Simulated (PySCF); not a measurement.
## Electronic structure of C₅H₁₂O₂Si (SMILES CO[SiH](OC)C1CC1) in real space

| atom | x (Å) | y (Å) | z (Å) |
| --- | --- | --- | --- |
| C | -1.4115 | -2.3770 | -0.6041 |
| O | -0.3762 | -1.4967 | -0.2758 |
| Si | -0.4758 | -0.0448 | 0.4257 |
| O | -1.5637 | 0.8073 | -0.4393 |
| C | -1.9323 | 2.1453 | -0.2917 |
| C | 1.2703 | 0.6428 | 0.3487 |
| C | 2.4128 | -0.0866 | 1.0000 |
| C | 2.3398 | -0.0083 | -0.4856 |
| H | -1.8253 | -2.8321 | 0.2988 |
| H | -0.9962 | -3.1571 | -1.2437 |
| H | -2.2099 | -1.8568 | -1.1348 |
| H | -0.9462 | -0.1345 | 1.8169 |
| H | -2.3302 | 2.3314 | 0.7086 |
| H | -1.0763 | 2.8038 | -0.4545 |
| H | -2.7011 | 2.3658 | -1.0332 |
| H | 1.3346 | 1.7237 | 0.4114 |
| H | 2.2015 | -1.0353 | 1.4679 |
| H | 3.1660 | 0.4952 | 1.5116 |
| H | 2.0724 | -0.9028 | -1.0245 |
| H | 3.0421 | 0.6273 | -1.0054 |

Geometry: GFN2-xTB.

All numbers below come from PBE0/pcSseg-1, SCF density, gas phase, non-relativistic in PySCF.

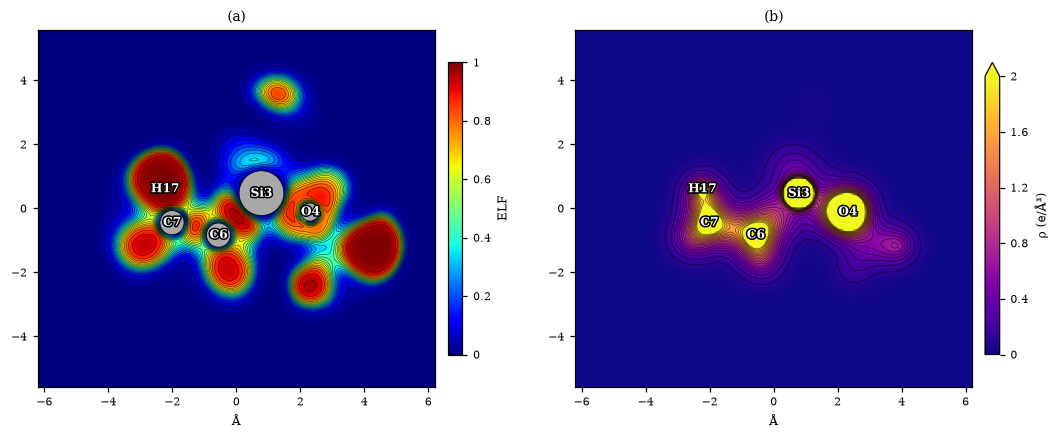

Figure 1. (a) electron localisation function; (b) total electron density on the plane of atoms C6, C7 and H17. Grey discs cover the atomic cores in the ELF map.

**What does the map show?**

The plane passes through Si, O, C and H nuclei. C–C (1.50 Å): ρ at the midpoint is about 1.6 e/Å³; the ELF peaks at about 0.85 between the atoms, as expected for a shared electron pair. Si–O (1.63 Å): ρ at the midpoint is about 1.2 e/Å³; the ELF peaks at about 0.85 between the atoms (a polar covalent bond). C–Si (1.88 Å): ρ is about 0.97 e/Å³ halfway; the ELF peaks at about 0.95 between the atoms, as expected for a covalent bond. C–H (1.08 Å): ρ is about 2 e/Å³ halfway; the ELF climbs to about 1 towards the hydrogen, as it does in any bond to H (a covalent bond by its length). The ELF also peaks beside O4, away from the bonds: lone-pair regions.

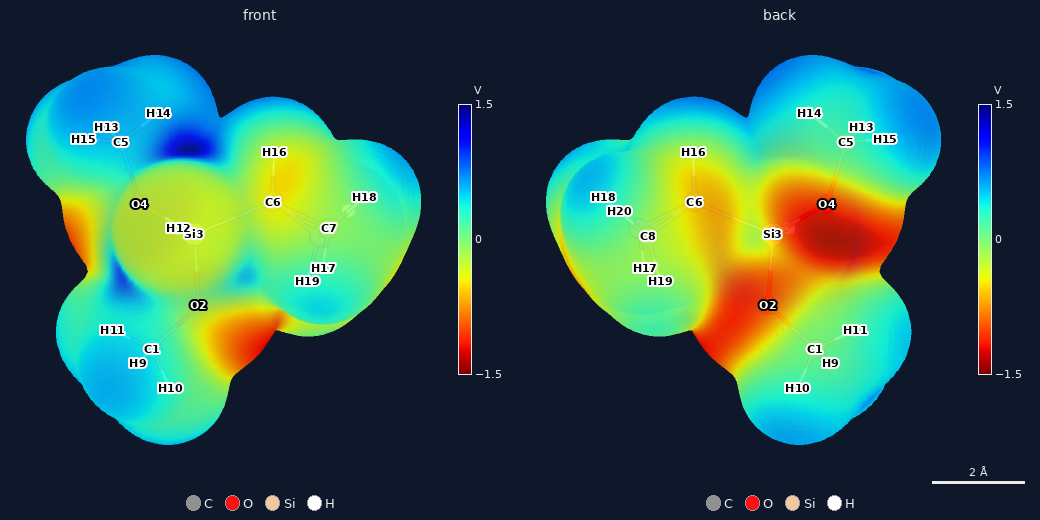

Figure 2. The electrostatic potential painted on the density surface at 0.002 e/bohr³, seen from the front and from behind; the colour scale runs from red (negative) to blue (positive).

**Describe the electrostatic potential map.**

The most negative region (about −1.3 V) lies over O4, the most positive (about +1.2 V) over Si3. O4 is a likely acceptor of a hydrogen bond.

**How polar is the molecule by this calculation?**

Its dipole moment is 1.11 D.

Time and hardware: the PBE0/pcSseg-1 NMR shielding run behind this (20 atoms in its input) took 51 s on one thread of Arm Neoverse V1, with a peak memory of 0.93 GiB. The host was shared with other jobs.
